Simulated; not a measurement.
# Work function of K/Ir(111)

A slab of K/Ir(111) between vacuum on both sides (PBE, 7 × 7 k-points in the plane). The curve is the electrostatic potential energy of an electron, averaged over planes parallel to the surface; zero is the Fermi level.

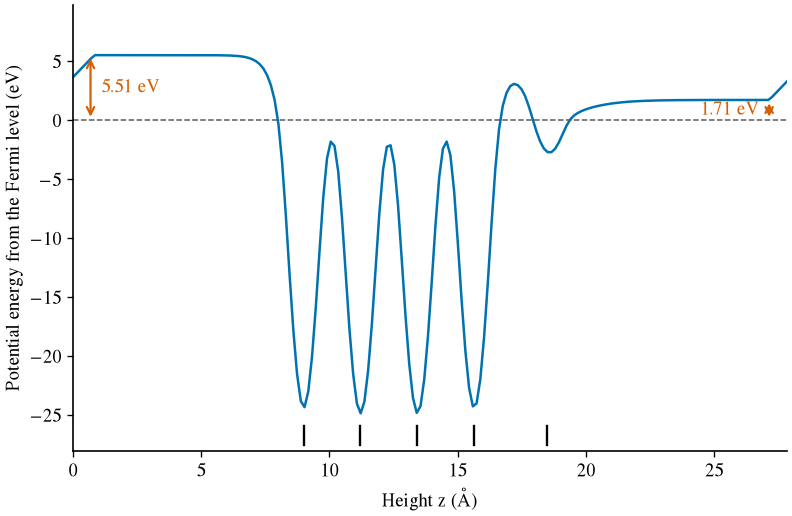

Away from the slab the potential is flat, and its height above the Fermi level is the work function: 1.71 eV on the upper face and 5.51 eV on the lower one. The difference of 3.80 eV is the step that the slab's dipole makes between its two sides. The kink at the cell's edge is the counter-step of the dipole correction. The ticks at the foot mark the five atomic layers, the adsorbate among them, 9.5 Å from the first to the last. There is one K atom to 25.5 Å² of surface. K sits on the upper face alone, at bridge sites; whether it would rather sit elsewhere isn't told here. The lower face is bare. Near the atoms the curve depends on how their cores are smoothed; only its flat parts count here. With so few layers the work function can still change by about a tenth of an eV as the slab grows.

Unless a measurement is named, the values are calculated.

Run time: 12 min on 4 threads of Arm Neoverse V2, shared host (relaxation of atoms and DOS, PBE, KIr16, 17 atoms, k-mesh 7×7×1, cutoff 420 eV).
